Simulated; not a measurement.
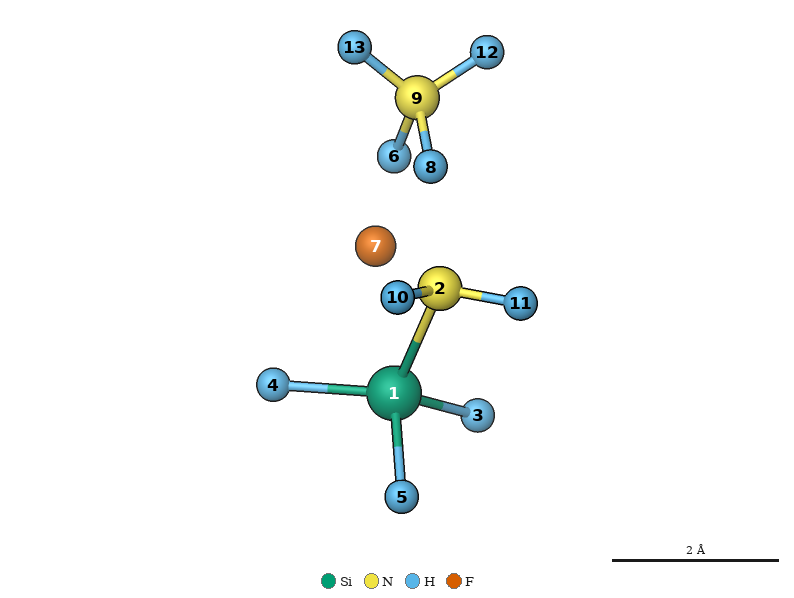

Figure made from data computed with an electronic-structure code.

Geometry: start.

Give these bond angles: N2–Si1–H3, N2–Si1–H4, N2–Si1–H5, Si1–N2–H10, Si1–N2–H11.

```tsv
angle	degrees
N2–Si1–H3	111.9
N2–Si1–H4	111.6
N2–Si1–H5	101.2
Si1–N2–H10	108.9
Si1–N2–H11	109.0
```

The PBE0-D4/def2-SVP run behind this (13 atoms in its input) took 41 s of wall time on 8 threads of Arm Neoverse V2. The host was shared with other jobs. The program was a development build.
